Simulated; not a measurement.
# Geometry relaxation of SnNH₂

The run: geometry relaxation of SnNH₂, multiplicity 2. Method and program: PBE0/def2-SVP, UKS, core potentials def2-SVP.

Figures and captions count atoms from 1; the log counts them from 0 in places.

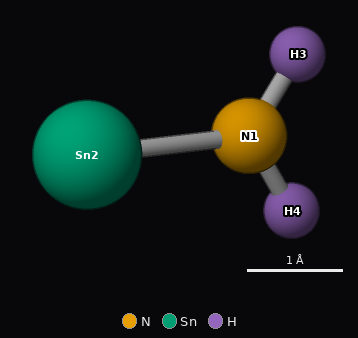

Fig. 1: The starting structure (ball-and-stick view, seen at a tilt; atoms are numbered from 1 in the order of the input). Sticks mark near contacts. Bond lengths as drawn: H–N 1.01 Å and N–Sn 2.00 Å.

**The input**
```yaml
crystal:
  periodic: [false, false, false]
  atoms:
    - symbol: "N"
      position_ang: [-0.302900, 0.495500, -0.393300]
    - symbol: Sn
      position_ang: [0.338900, -0.053700, 1.423200]
    - symbol: H
      position_ang: [-0.746800, 1.369300, -0.629100]
    - symbol: H
      position_ang: [-0.206200, -0.108900, -1.196600]
basis:
  gaussian:
    orbitals: def2-SVP
magnetization:
  spin_polarized: true
  initial_magnetization: 1
hamiltonian:
  xc: pbe0
relax: {}
```

Run on 1 thread of Arm Neoverse V2, 24 GiB of memory available, shared host.

Run as:
```bash
dft run molecule.yaml --threads 1 --pin off --max-ram 3480MiB --events-out events.jsonl --progress --plain --runs-dir runs
```

**What the program printed**
```
The last accepted step is kept in runs//last_step.txt (removed where the run ends without a failure and the disk answers)
Functional definition: PBE0
  name "PBE0"
  parameter a = 0.25
  parameter kappa = 0.804
  parameter beta = 0.06672455060314922
  exchange = (1 - a)*pbe_x(kappa = kappa, mu = beta*pi^2/3) + a*exact_x
  correlation = pbe_c(beta = beta)
647 factors; integrals over basis functions are off by at most 2.7e-4 eV
mean field evaluation 1: about -7344.2991 eV, gradient 3.9e1 eV
mean field evaluation 2: about -7306.9140 eV, gradient 8.0e1 eV
mean field evaluation 4: about -7350.7201 eV, gradient 1.9e0 eV
mean field evaluation 8: about -7350.7568 eV, gradient 1.0e-1 eV
mean field evaluation 16: about -7350.7570 eV, gradient 8.0e-5 eV
mean field -7350.75695451 eV, -270.1353355564 hartree, gradient 3.8e-7 eV, S^2 0.755161; 2 other end points of the search recorded, 0 dependent functions left out
the calculation of the forces begins
reference -7350.75697691 eV, -270.1353363795 hartree; 16, 15 occupied and 34, 35 virtual orbitals, 647 factors
relax step   1: F+E_penalty+E_count = -7350.75695451 eV  Δ(F+E_penalty+E_count) = +0.000e0 eV  max|allowed force component| = 5.704e-1 eV/Å  Δτ_max = 0.0000 Å  (63 SCF iters, accepted)
these checks for a lower state are left out or cut short: starts, cluster_reference, orbital_swaps, neighbouring_geometries, increment
647 factors; integrals over basis functions are off by at most 2.8e-4 eV
mean field evaluation 32: about -7350.7698 eV, gradient 7.9e-2 eV
mean field -7350.76987450 eV, -270.1358103571 hartree, gradient 1.4e-5 eV, S^2 0.755446; 0 other end points of the search recorded, 0 dependent functions left out
the calculation of the forces begins
reference -7350.76989708 eV, -270.1358111869 hartree; 16, 15 occupied and 34, 35 virtual orbitals, 647 factors
relax step   2: F+E_penalty+E_count = -7350.76987450 eV  Δ(F+E_penalty+E_count) = -1.292e-2 eV  max|allowed force component| = 1.303e-1 eV/Å  Δτ_max = 0.0274 Å  (36 SCF iters, accepted)
these checks for a lower state are left out or cut short: starts, cluster_reference, orbital_swaps, neighbouring_geometries, increment
647 factors; integrals over basis functions are off by at most 2.8e-4 eV
mean field -7350.77072330 eV, -270.1358415498 hartree, gradient 1.6e-5 eV, S^2 0.755455; 0 other end points of the search recorded, 0 dependent functions left out
the calculation of the forces begins
reference -7350.77074590 eV, -270.1358423806 hartree; 16, 15 occupied and 34, 35 virtual orbitals, 647 factors
relax step   3: F+E_penalty+E_count = -7350.77072330 eV  Δ(F+E_penalty+E_count) = -8.488e-4 eV  max|allowed force component| = 4.152e-2 eV/Å  Δτ_max = 0.0085 Å  (29 SCF iters, accepted)
these checks for a lower state are left out or cut short: starts, cluster_reference, orbital_swaps, neighbouring_geometries, increment
647 factors; integrals over basis functions are off by at most 2.9e-4 eV
mean field -7350.77089826 eV, -270.1358479796 hartree, gradient 9.0e-6 eV, S^2 0.755447; 0 other end points of the search recorded, 0 dependent functions left out
the calculation of the forces begins
reference -7350.77092087 eV, -270.1358488105 hartree; 16, 15 occupied and 34, 35 virtual orbitals, 647 factors
relax step   4: F+E_penalty+E_count = -7350.77089826 eV  Δ(F+E_penalty+E_count) = -1.750e-4 eV  max|allowed force component| = 4.423e-3 eV/Å  Δτ_max = 0.0056 Å  (28 SCF iters, accepted)
647 factors; integrals over basis functions are off by at most 2.9e-4 eV
mean field evaluation 64: about -7350.7709 eV, gradient 1.5e-3 eV
```

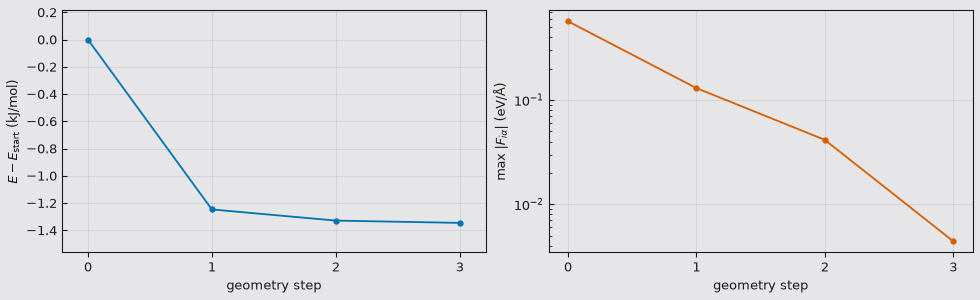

Fig. 2: Progress of the relaxation, step by step (the first geometry is step 0 here and step 1 in the log).

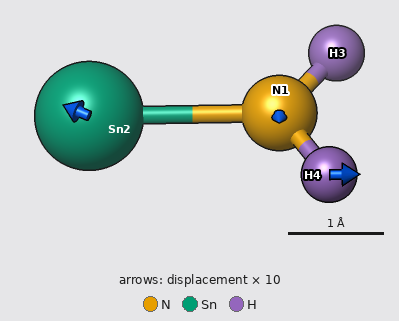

Fig. 3: The starting structure with the displacements as blue arrows, magnified 10 times (ball-and-stick view, seen at a tilt). The two geometries are laid on each other by the best rigid fit. Over 3 geometry steps the energy falls by 1.35 kJ/mol. The largest force component goes from 0.57 to 0.0044 eV/Å. H4 moves most after the best rigid fit: 0.034 Å. Largest moves by element: H 0.034 Å, Sn 0.033 Å, N 0.015 Å. Among the contacts that change: N1–Sn2 2.003 → 2.032 Å, N1–H3 1.008 → 1.016 Å. Among the angles that change: Sn2–N1–H4 121.8° → 124.7°. (Atoms are counted from 1 in the order of the input.)

```
mean field -7350.77089826 eV, -270.1358479796 hartree, gradient 9.0e-6 eV, S^2 0.755447; 3 other end points of the search recorded, 0 dependent functions left out
the calculation of the forces begins
reference -7350.77092087 eV, -270.1358488105 hartree; 16, 15 occupied and 34, 35 virtual orbitals, 647 factors
Total energy: -7350.77092087 eV, -270.1358488105 hartree
Atom 0 at    -0.298667     0.482567    -0.398719 Å, force     0.002456    -0.001560     0.004298 eV/Å
Atom 1 at     0.343260    -0.047756     1.455128 Å, force    -0.001605     0.001026    -0.004423 eV/Å
Atom 2 at    -0.744739     1.367172    -0.624744 Å, force    -0.000527     0.000242    -0.000455 eV/Å
Atom 3 at    -0.216854    -0.099783    -1.227465 Å, force    -0.000324     0.000292     0.000580 eV/Å
Dipole moment:    -0.071882     0.059798    -0.208533 e Å
```

**Trajectory as extended XYZ (Å, eV, eV/Å), 4 frames, from step=1 to step=4**
```
4
Properties=species:S:1:pos:R:3:forces:R:3 step=1 energy=-7350.75695
N    -0.3029    0.4955   -0.3933    0.0176  -0.1033  -0.1323
Sn    0.3389   -0.0537    1.4232    0.1791  -0.1225   0.5704
H    -0.7468    1.3693   -0.6291   -0.1581   0.2894  -0.1293
H    -0.2062   -0.1089   -1.1966   -0.0386  -0.0635  -0.3088
4
Properties=species:S:1:pos:R:3:forces:R:3 step=2 energy=-7350.76987
N    -0.3021    0.4908   -0.3989    0.0799  -0.1144   0.1303
Sn    0.3452   -0.0548    1.4499   -0.0144   0.0285  -0.0069
H    -0.7481    1.3712   -0.6314   -0.0388   0.0684  -0.0371
H    -0.2120   -0.1050   -1.2154   -0.0267   0.0175  -0.0863
4
Properties=species:S:1:pos:R:3:forces:R:3 step=3 energy=-7350.77072
N    -0.2999    0.4860   -0.3989    0.0270  -0.0403   0.0415
Sn    0.3442   -0.0508    1.4535   -0.0109   0.0157  -0.0176
H    -0.7465    1.3695   -0.6274   -0.0014  -0.0021  -0.0108
H    -0.2148   -0.1025   -1.2230   -0.0148   0.0267  -0.0131
4
Properties=species:S:1:pos:R:3:forces:R:3 step=4 energy=-7350.77090
N    -0.2987    0.4826   -0.3987    0.0025  -0.0016   0.0043
Sn    0.3433   -0.0478    1.4551   -0.0016   0.0010  -0.0044
H    -0.7447    1.3672   -0.6247   -0.0005   0.0002  -0.0005
H    -0.2169   -0.0998   -1.2275   -0.0003   0.0003   0.0006
```

**Results in brief**

```csv
quantity,value
outcome,converged
total energy,−270.135849 hartree
basis functions,50
largest force,0.005 eV/Å
⟨S²⟩,0.755
SCF solution under orbital rotations,stable
dipole moment,1.10 D
wall time,11 s
peak memory,0.12 GiB
```
